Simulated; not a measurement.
Molecular dynamics of B16HN16O2 (part 1 of 2)

- system: B16HN16O2 (slab, 35 atoms in the cell)
- method: DFT LDA, scalar-relativistic, plane waves, PAW, spin-polarised

It belongs to a series of runs on one base structure; here: dynamics from the start.

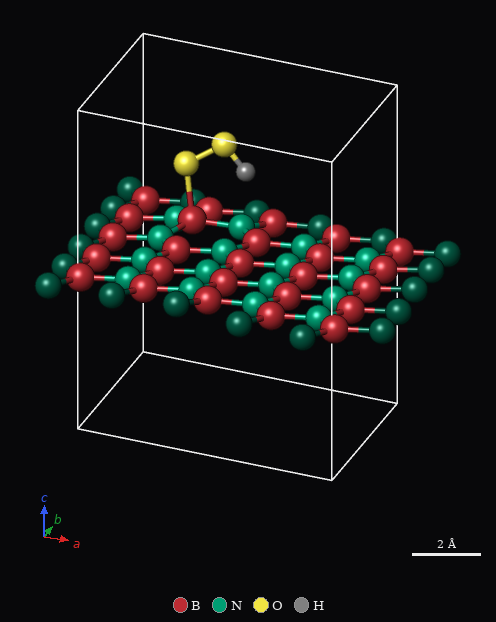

The structure as given in the input (ball-and-stick view of the cell of the calculation, with the vacuum cut short, seen slightly off an axis; neighbours outside the cell are drawn fainter). An atom can appear more than once, as a periodic image.

The input
```yaml
accuracy: low
crystal:
  lattice:
    - [10.04, 0.0, 0.0]
    - [-5.02, 8.694895, 0.0]
    - [0.0, 0.0, 12.0]
  atoms:
    - { symbol: B, position: [0.00818511, 0.00860044, 0.07639066] }
    - { symbol: "N", position: [0.17484478, 0.09220509, 0.07678206] }
    - { symbol: B, position: [0.00817274, 0.25861333, 0.07647175] }
    - { symbol: "N", position: [0.17483348, 0.34168753, 0.07685936] }
    - { symbol: B, position: [0.00795174, 0.50822846, 0.0805357] }
    - { symbol: "N", position: [0.17386831, 0.58999311, 0.08446096] }
    - { symbol: B, position: [0.00804771, 0.7588629, 0.08045164] }
    - { symbol: "N", position: [0.17386673, 0.84292349, 0.08434293] }
    - { symbol: B, position: [0.25749999, 0.00834922, 0.08103731] }
    - { symbol: "N", position: [0.42492584, 0.09196082, 0.08218586] }
    - { symbol: B, position: [0.25817719, 0.25860586, 0.07715573] }
    - { symbol: "N", position: [0.42494955, 0.34201371, 0.07869346] }
    - { symbol: B, position: [0.25753359, 0.508172, 0.08103201] }
    - { symbol: "N", position: [0.42492765, 0.59203651, 0.08210282] }
    - { symbol: B, position: [0.25601229, 0.7575777, 0.10805169] }
    - { symbol: "N", position: [0.42764866, 0.84333914, 0.09553629] }
    - { symbol: B, position: [0.50915176, 0.00991607, 0.08352883] }
    - { symbol: "N", position: [0.67522681, 0.09227061, 0.07812319] }
    - { symbol: B, position: [0.50825131, 0.25877635, 0.07952095] }
    - { symbol: "N", position: [0.67475975, 0.34197641, 0.07874019] }
    - { symbol: B, position: [0.50826897, 0.50852459, 0.07947275] }
    - { symbol: "N", position: [0.6747536, 0.5918549, 0.07866754] }
    - { symbol: B, position: [0.50918014, 0.75832694, 0.08344383] }
    - { symbol: "N", position: [0.67523468, 0.84202586, 0.07798524] }
    - { symbol: B, position: [0.75860779, 0.00883915, 0.07731509] }
    - { symbol: "N", position: [0.92484586, 0.0919488, 0.0764021] }
    - { symbol: B, position: [0.75836706, 0.25902146, 0.07735641] }
    - { symbol: "N", position: [0.92457845, 0.34166701, 0.07670574] }
    - { symbol: B, position: [0.75837689, 0.50872712, 0.07932963] }
    - { symbol: "N", position: [0.9245984, 0.59184324, 0.08110619] }
    - { symbol: B, position: [0.7583857, 0.75841906, 0.0772266] }
    - { symbol: "N", position: [0.92456912, 0.84196005, 0.07657537] }
    - { symbol: O, position: [0.23530507, 0.74651279, 0.25146894], spin: 0.33 }
    - { symbol: O, position: [0.3680759, 0.81100665, 0.30452611], spin: 0.14 }
    - { symbol: H, position: [0.44283908, 0.84893832, 0.23708066] }
magnetization:
  spin_polarized: true
basis:
  ecutwfc: 420.0
kpoints:
  mp_grid: { grid: [1, 1, 1] }
hamiltonian:
  xc: lda
scf:
  occupations: { method: fermi_dirac, width: 0.02 }
  lower_state_search: "off"
md:
  timestep: 0.5
  n_steps: 210
  ensemble: nve
  temperature: 1400.0
  initial_velocities: maxwell_boltzmann
  seed: 374712
```

Hardware: 2 threads of Intel Xeon (Sapphire Rapids), 16 GiB of memory available, shared host.

Launch command:
```bash
dft run input.yaml --threads 2 --pin off --max-ram 5120MiB --backend cpu --events-out ev --progress --plain --runs-dir out
```

Output
```
Warning: md: disabling space-group detection — thermal motion breaks the input geometry's symmetry, so no spatial operation reduces the k-mesh or symmetrises the density; time reversal is kept, so that k and −k are solved as one point where they differ and the mesh holds both, and exact exchange and, on two spinor components, a DFT+U term hold to it where the run has them: on two components no moment then forms, and a state that bears one, which a typed moment (crystal.atoms[].spin; refused beside efield: under a hybrid functional) reaches, can lie lower, under hf by electronvolts; crystal.symmetry.detect: false (a key that needs symmetry detection or time reversal refuses this as the deck is read) with time_reversal: false beside it drops time reversal too
Engine: dft, x86_64-unknown-linux-gnu
Pseudopotentials: kind: paw
Pseudopotential: B, paw, valence charge 3, recommended cutoff 420 eV (normal), B.paw
Pseudopotential: N, paw, valence charge 5, recommended cutoff 420 eV (normal), N.paw
Pseudopotential: O, paw, valence charge 6, recommended cutoff 420 eV (normal), O.paw
Pseudopotential: H, paw, valence charge 1, recommended cutoff 420 eV (normal), H.paw
Functional definition: SPW92
  exchange = slater_x
  correlation = pw_c
Crystal: 35 atoms, lattice volume = 1047.561 Å³
Basis set: ecut = 420 eV, 20465 PW (Γ)
Bands: 106, of which v1, the nominal top of the filled ones, is band 71 counted from 1 (70 counted from 0)
Symmetry: 1 space group operations
k-points: 1
Non-local potential: B, projectors of the file, l = 0: 2, l = 1: 2, l = 2: 1
Non-local potential: N, projectors of the file, l = 0: 2, l = 1: 2, l = 2: 1
Non-local potential: O, projectors of the file, l = 0: 2, l = 1: 2, l = 2: 1
Non-local potential: H, projectors of the file, l = 0: 2, l = 1: 1
PAW form: soft (Blöchl's): semilocal exchange-correlation on the pseudo side does not see the compensation charge
PAW frozen core: B, regenerated for the run's functional, and the local potential with it (the file was generated under x = pbe(κ = 0.804, μ = 0.2195149727645171), c = pbe(β = 0.06672455060314922))
PAW frozen core: N, regenerated for the run's functional, and the local potential with it (the file was generated under x = pbe(κ = 0.804, μ = 0.2195149727645171), c = pbe(β = 0.06672455060314922))
PAW frozen core: O, regenerated for the run's functional, and the local potential with it (the file was generated under x = pbe(κ = 0.804, μ = 0.2195149727645171), c = pbe(β = 0.06672455060314922))
PAW one-centre angular grid: B, 110 points (default); XC on 64 Gauss nodes
PAW one-centre angular grid: N, 110 points (default); XC on 64 Gauss nodes
PAW one-centre angular grid: O, 110 points (default); XC on 64 Gauss nodes
PAW one-centre angular grid: H, 110 points (default); XC on 64 Gauss nodes
Initial density: superposition of atomic densities (neutral atoms: chi_scale 0, normalization atom)
Starting moments: Σ|m| = 0.47 μB on 2 of 35 sites
Initial wavefunctions: pseudopotential atomic-orbital guess
Functional: x = slater, c = lda
SCF iter   1: F=—  HF=-9572.658144 eV  |F-HF|=—  |Δ(HF+E_count)|=         —  Δρ=4.54e-2 (↑4.54e-2 ↓4.49e-2)  dr2=8.47e1  dr2_m=5.23e-1  M=1.000 μB ∫|m|=1.024 μB  β_m=1.00  ethr=3.10e-3  ⟨swp⟩=8.0  Hψ=1110  notcnv=0  defer=14
preconditioner: auto → Resta (q_TF=auto, 1.953 Å⁻¹)  ε∞=1.7  [insulator: Δε(μ)=0.347 eV  Ē_g=16.499 eV  σ=0.020 eV  W_gap=1.00  n_scr=120 (ndim 8)  ℏωp=13.5 eV  f_vac=0.619  D(μ)=0.02/eV (n_scr^D=0)  ε∞_Penn≈1.7  vacuum switching on, ρ_ref=2.0e-2 e/Å³]
spin=Collinear: Resta preconditioning applied to the charge; magnetization (m = ρ↑ − ρ↓) channel mixes plain (no charge-response kernel on spin).
SCF iter   2: F=—  HF=-9548.518603 eV  |F-HF|=—  |Δ(HF+E_count)|=    2.41e1  Δρ=2.11e-2 (↑2.11e-2 ↓2.10e-2)  dr2=1.76e1  dr2_m=5.30e-3  M=1.000 μB ∫|m|=1.053 μB  β_m=0.30  ethr=3.10e-3  ⟨swp⟩=4.0  Hψ=562  notcnv=0  defer=54
SCF iter   3: F=—  HF=-9542.315021 eV  |F-HF|=—  |Δ(HF+E_count)|=    6.20e0  Δρ=1.13e-2 (↑1.08e-2 ↓1.13e-2)  dr2=2.96e0  dr2_m=1.65e-2  M=1.000 μB ∫|m|=1.058 μB  β_m=0.30  ethr=3.10e-3  ⟨swp⟩=3.0  Hψ=407  notcnv=0  defer=52
SCF iter   4: F=—  HF=-9541.150864 eV  |F-HF|=—  |Δ(HF+E_count)|=    1.16e0  Δρ=2.76e-3 (↑2.74e-3 ↓2.76e-3)  dr2=2.77e-1  dr2_m=1.62e-3  M=1.000 μB ∫|m|=1.061 μB  β_m=0.30  ethr=2.10e-3  ⟨swp⟩=2.5  Hψ=347  notcnv=0  defer=57
SCF iter   5: F=—  HF=-9541.113500 eV  |F-HF|=—  |Δ(HF+E_count)|=   3.74e-2  Δρ=1.68e-3 (↑1.68e-3 ↓1.56e-3)  dr2=5.43e-2  dr2_m=2.48e-3  M=1.000 μB ∫|m|=1.064 μB  β_m=0.30  ethr=1.96e-4  ⟨swp⟩=2.0  Hψ=270  notcnv=0  defer=61
Mixer restart at iter 5: flushing history
spin-set hold released at iteration 5 (site moments contracting): the magnetisation degrees of freedom join the quasi-Newton model from the next iteration; the mixer history was flushed
SCF iter   6: F=—  HF=-9541.112590 eV  |F-HF|=—  |Δ(HF+E_count)|=   9.10e-4  Δρ=1.15e-3 (↑1.03e-3 ↓1.15e-3)  dr2=1.73e-2  dr2_m=2.74e-3  M=1.000 μB ∫|m|=1.065 μB  β_m=0.43  ethr=3.85e-5  ⟨swp⟩=2.0  Hψ=329  notcnv=0  defer=62
SCF iter   7: F=—  HF=-9541.116255 eV  |F-HF|=—  |Δ(HF+E_count)|=   3.67e-3  Δρ=5.55e-4 (↑5.55e-4 ↓5.19e-4)  dr2=5.68e-3  dr2_m=4.27e-4  M=1.000 μB ∫|m|=1.068 μB  β_m=0.53  ethr=1.22e-5  ⟨swp⟩=2.0  Hψ=209  notcnv=0  defer=62
SCF iter   8: F=—  HF=-9541.117725 eV  |F-HF|=—  |Δ(HF+E_count)|=   1.47e-3  Δρ=1.41e-4 (↑5.97e-5 ↓1.41e-4)  dr2=2.80e-4  dr2_m=4.39e-5  M=1.000 μB ∫|m|=1.072 μB  β_m=0.53  ethr=4.03e-6  ⟨swp⟩=2.0  Hψ=284  notcnv=0  defer=62
SCF iter   9: F=—  HF=-9541.117711 eV  |F-HF|=—  |Δ(HF+E_count)|=   1.37e-5  Δρ=6.39e-5 (↑6.39e-5 ↓4.94e-5)  dr2=9.17e-5  dr2_m=7.32e-6  M=1.000 μB ∫|m|=1.072 μB  β_m=0.51  ethr=1.98e-7  ⟨swp⟩=2.0  Hψ=291  notcnv=0  defer=62
SCF iter  10: F=—  HF=-9541.117878 eV  |F-HF|=—  |Δ(HF+E_count)|=   1.68e-4  Δρ=2.94e-5 (↑2.94e-5 ↓1.37e-5)  dr2=8.22e-6  dr2_m=2.75e-6  M=1.000 μB ∫|m|=1.072 μB  β_m=0.53  ethr=6.51e-8  ⟨swp⟩=2.0  Hψ=322  notcnv=0  defer=62
SCF iter  11: F=—  HF=-9541.117879 eV  |F-HF|=—  |Δ(HF+E_count)|=   4.77e-7  Δρ=9.52e-6 (↑9.52e-6 ↓7.60e-6)  dr2=5.79e-7  dr2_m=5.27e-7  M=1.000 μB ∫|m|=1.073 μB  β_m=0.59  ethr=5.83e-9  ⟨swp⟩=2.0  Hψ=291  notcnv=0  defer=62
iter 12 did not close the SCF: its close was put off for the exchange–correlation potential of the local minority spin (scf_convergence_deferred on its scf_iter line)
SCF iter  12: F=-9541.117879 eV  HF=-9541.117879 eV  |F-HF|=8.71e-10  |Δ(HF+E_count)|=   3.32e-7  Δρ=3.16e-6 (↑3.06e-6 ↓3.16e-6)  dr2=5.82e-8  dr2_m=7.81e-8  M=1.000 μB ∫|m|=1.073 μB  β_m=0.66  ethr=7.09e-11  ⟨swp⟩=5.0  Hψ=683  notcnv=0
iter 13 did not close the SCF: its close was put off for a magnetic moment that had not settled (scf_convergence_deferred on its scf_iter line)
SCF iter  13: F=-9541.117879 eV  HF=-9541.117879 eV  |F-HF|=2.56e-8  |Δ(HF+E_count)|=   9.80e-9  Δρ=1.25e-6 (↑1.03e-6 ↓1.25e-6)  dr2=3.17e-8  dr2_m=6.15e-9  M=1.000 μB ∫|m|=1.073 μB  β_m=0.60  ethr=4.13e-11  ⟨swp⟩=2.0  Hψ=604  notcnv=0
SCF iter  14: F=-9541.117879 eV  HF=-9541.117879 eV  |F-HF|=3.75e-9  |Δ(HF+E_count)|=   3.75e-9  Δρ=4.94e-7 (↑3.78e-7 ↓4.94e-7)  dr2=4.99e-9  dr2_m=8.62e-10  M=1.000 μB ∫|m|=1.073 μB  ethr=2.25e-11  ⟨swp⟩=2.0  Hψ=518  notcnv=0
SCF 1 converged in 14 iterations: F = -9541.117879 eV  dr2 = 4.99e-9
  greatest PAW one-centre occupation: 0.876 electrons in one spin orbital (limit 2), on the O atom at site 32 (counted from 0), in its partial waves of l = 0
md step     0: t =     0.00 fs  T =  1400.0 K  F+E_penalty+E_count = -9541.11787928 eV  E_kin = 6.152776 eV  conserved = -9534.96510333 eV  (14 SCF iters)
Initial density: handed on by an earlier stage of this run
Starting moments: Σ|m| = 0.47 μB on 2 of 35 sites; this step starts from the density that it was given
Initial wavefunctions: those handed on with the density
iter 1 solved again at ethr=1.77e-5 eV; its pass at ethr=3.10e-3 eV (dr2=2.50e-2 eV) is discarded
SCF iter   1: F=—  HF=-9541.082790 eV  |F-HF|=—  |Δ(HF+E_count)|=         —  Δρ=9.27e-4 (↑9.27e-4 ↓8.88e-4)  dr2=2.52e-2  dr2_m=5.56e-4  M=1.000 μB ∫|m|=1.073 μB  β_m=0.30  ethr=1.77e-5  ⟨swp⟩=5.5  Hψ=1030  notcnv=0
[...]
preconditioner: auto → Resta (q_TF=auto, 1.953 Å⁻¹)  ε∞=1.9  [insulator: Δε(μ)=0.798 eV  Ē_g=14.117 eV  σ=0.020 eV  W_gap=1.00  n_scr=120 (ndim 8)  ℏωp=13.5 eV  f_vac=0.661  D(μ)=0.00/eV (n_scr^D=0)  ε∞_Penn≈1.9  vacuum switching on, ρ_ref=1.4e-2 e/Å³]
spin=Collinear: Resta preconditioning applied to the charge; magnetization (m = ρ↑ − ρ↓) channel mixes plain (no charge-response kernel on spin).
md step     1: t =     0.50 fs  T =  1390.1 K  F+E_penalty+E_count = -9541.07424934 eV  E_kin = 6.109373 eV  conserved = -9534.96487628 eV  (9 SCF iters)
[... from here on the SCF iterations and repeated set-up lines of each step are left out, up to the last step ...]
md step     2: t =     1.00 fs  T =  1361.3 K  F+E_penalty+E_count = -9540.94702129 eV  E_kin = 5.982640 eV  conserved = -9534.96438091 eV  (9 SCF iters)
md step     3: t =     1.50 fs  T =  1315.2 K  F+E_penalty+E_count = -9540.74382471 eV  E_kin = 5.780166 eV  conserved = -9534.96365903 eV  (8 SCF iters)
md step     4: t =     2.00 fs  T =  1254.5 K  F+E_penalty+E_count = -9540.47596723 eV  E_kin = 5.513201 eV  conserved = -9534.96276587 eV  (8 SCF iters)
md step     5: t =     2.50 fs  T =  1182.3 K  F+E_penalty+E_count = -9540.15758861 eV  E_kin = 5.195833 eV  conserved = -9534.96175586 eV  (8 SCF iters)
md step     6: t =     3.00 fs  T =  1102.2 K  F+E_penalty+E_count = -9539.80478100 eV  E_kin = 4.844100 eV  conserved = -9534.96068055 eV  (8 SCF iters)
md step     7: t =     3.50 fs  T =  1018.3 K  F+E_penalty+E_count = -9539.43473216 eV  E_kin = 4.475145 eV  conserved = -9534.95958713 eV  (8 SCF iters)
md step     8: t =     4.00 fs  T =   934.4 K  F+E_penalty+E_count = -9539.06491293 eV  E_kin = 4.106386 eV  conserved = -9534.95852654 eV  (8 SCF iters)
md step     9: t =     4.50 fs  T =   854.3 K  F+E_penalty+E_count = -9538.71224542 eV  E_kin = 3.754690 eV  conserved = -9534.95755585 eV  (8 SCF iters)
md step    10: t =     5.00 fs  T =   781.7 K  F+E_penalty+E_count = -9538.39219115 eV  E_kin = 3.435455 eV  conserved = -9534.95673638 eV  (8 SCF iters)
md step    11: t =     5.50 fs  T =   719.4 K  F+E_penalty+E_count = -9538.11779278 eV  E_kin = 3.161667 eV  conserved = -9534.95612626 eV  (8 SCF iters)
md step    12: t =     6.00 fs  T =   669.7 K  F+E_penalty+E_count = -9537.89878061 eV  E_kin = 2.943012 eV  conserved = -9534.95576819 eV  (8 SCF iters)
md step    13: t =     6.50 fs  T =   633.7 K  F+E_penalty+E_count = -9537.74088870 eV  E_kin = 2.785205 eV  conserved = -9534.95568347 eV  (8 SCF iters)
md step    14: t =     7.00 fs  T =   612.0 K  F+E_penalty+E_count = -9537.64550914 eV  E_kin = 2.689641 eV  conserved = -9534.95586775 eV  (9 SCF iters)
md step    15: t =     7.50 fs  T =   603.8 K  F+E_penalty+E_count = -9537.60974874 eV  E_kin = 2.653457 eV  conserved = -9534.95629201 eV  (8 SCF iters)
md step    16: t =     8.00 fs  T =   607.5 K  F+E_penalty+E_count = -9537.62687936 eV  E_kin = 2.669972 eV  conserved = -9534.95690772 eV  (8 SCF iters)
md step    17: t =     8.50 fs  T =   621.1 K  F+E_penalty+E_count = -9537.68711652 eV  E_kin = 2.729466 eV  conserved = -9534.95765004 eV  (8 SCF iters)
md step    18: t =     9.00 fs  T =   641.7 K  F+E_penalty+E_count = -9537.77861971 eV  E_kin = 2.820172 eV  conserved = -9534.95844761 eV  (9 SCF iters)
md step    19: t =     9.50 fs  T =   666.5 K  F+E_penalty+E_count = -9537.88859943 eV  E_kin = 2.929367 eV  conserved = -9534.95923201 eV  (9 SCF iters)
md step    20: t =    10.00 fs  T =   692.7 K  F+E_penalty+E_count = -9538.00440347 eV  E_kin = 3.044459 eV  conserved = -9534.95994405 eV  (9 SCF iters)
md step    21: t =    10.50 fs  T =   717.6 K  F+E_penalty+E_count = -9538.11446654 eV  E_kin = 3.153929 eV  conserved = -9534.96053798 eV  (9 SCF iters)
md step    22: t =    11.00 fs  T =   739.1 K  F+E_penalty+E_count = -9538.20904955 eV  E_kin = 3.248064 eV  conserved = -9534.96098528 eV  (9 SCF iters)
md step    23: t =    11.50 fs  T =   755.3 K  F+E_penalty+E_count = -9538.28071632 eV  E_kin = 3.319443 eV  conserved = -9534.96127295 eV  (9 SCF iters)
md step    24: t =    12.00 fs  T =   765.2 K  F+E_penalty+E_count = -9538.32454635 eV  E_kin = 3.363141 eV  conserved = -9534.96140553 eV  (9 SCF iters)
md step    25: t =    12.50 fs  T =   768.3 K  F+E_penalty+E_count = -9538.33811545 eV  E_kin = 3.376717 eV  conserved = -9534.96139796 eV  (9 SCF iters)
md step    26: t =    13.00 fs  T =   764.5 K  F+E_penalty+E_count = -9538.32130550 eV  E_kin = 3.360037 eV  conserved = -9534.96126860 eV  (9 SCF iters)
md step    27: t =    13.50 fs  T =   754.3 K  F+E_penalty+E_count = -9538.27601039 eV  E_kin = 3.314971 eV  conserved = -9534.96103974 eV  (9 SCF iters)
md step    28: t =    14.00 fs  T =   738.4 K  F+E_penalty+E_count = -9538.20578972 eV  E_kin = 3.245055 eV  conserved = -9534.96073452 eV  (9 SCF iters)
md step    29: t =    14.50 fs  T =   717.9 K  F+E_penalty+E_count = -9538.11549824 eV  E_kin = 3.155122 eV  conserved = -9534.96037672 eV  (9 SCF iters)
md step    30: t =    15.00 fs  T =   694.2 K  F+E_penalty+E_count = -9538.01090196 eV  E_kin = 3.050912 eV  conserved = -9534.95998988 eV  (9 SCF iters)
md step    31: t =    15.50 fs  T =   668.7 K  F+E_penalty+E_count = -9537.89829139 eV  E_kin = 2.938694 eV  conserved = -9534.95959706 eV  (9 SCF iters)
md step    32: t =    16.00 fs  T =   642.8 K  F+E_penalty+E_count = -9537.78410294 eV  E_kin = 2.824884 eV  conserved = -9534.95921938 eV  (9 SCF iters)
md step    33: t =    16.50 fs  T =   617.9 K  F+E_penalty+E_count = -9537.67456736 eV  E_kin = 2.715692 eV  conserved = -9534.95887515 eV  (9 SCF iters)
md step    34: t =    17.00 fs  T =   595.4 K  F+E_penalty+E_count = -9537.57540234 eV  E_kin = 2.616823 eV  conserved = -9534.95857897 eV  (9 SCF iters)
md step    35: t =    17.50 fs  T =   576.4 K  F+E_penalty+E_count = -9537.49156148 eV  E_kin = 2.533220 eV  conserved = -9534.95834180 eV  (9 SCF iters)
md step    36: t =    18.00 fs  T =   561.8 K  F+E_penalty+E_count = -9537.42704089 eV  E_kin = 2.468870 eV  conserved = -9534.95817131 eV  (9 SCF iters)
md step    37: t =    18.50 fs  T =   552.2 K  F+E_penalty+E_count = -9537.38473921 eV  E_kin = 2.426667 eV  conserved = -9534.95807234 eV  (9 SCF iters)
md step    38: t =    19.00 fs  T =   548.0 K  F+E_penalty+E_count = -9537.36636295 eV  E_kin = 2.408315 eV  conserved = -9534.95804820 eV  (9 SCF iters)
md step    39: t =    19.50 fs  T =   549.3 K  F+E_penalty+E_count = -9537.37236614 eV  E_kin = 2.414266 eV  conserved = -9534.95810025 eV  (9 SCF iters)
md step    40: t =    20.00 fs  T =   556.0 K  F+E_penalty+E_count = -9537.40192192 eV  E_kin = 2.443693 eV  conserved = -9534.95822863 eV  (9 SCF iters)
md step    41: t =    20.50 fs  T =   567.6 K  F+E_penalty+E_count = -9537.45292253 eV  E_kin = 2.494491 eV  conserved = -9534.95843150 eV  (9 SCF iters)
md step    42: t =    21.00 fs  T =   583.3 K  F+E_penalty+E_count = -9537.52201371 eV  E_kin = 2.563309 eV  conserved = -9534.95870502 eV  (9 SCF iters)
```

The LDA dynamics run behind this (35 atoms in its input) took 20 min of wall time on 2 threads of Intel Xeon Platinum 8488C (Sapphire Rapids). The machine was shared with other jobs. The program was a development build.
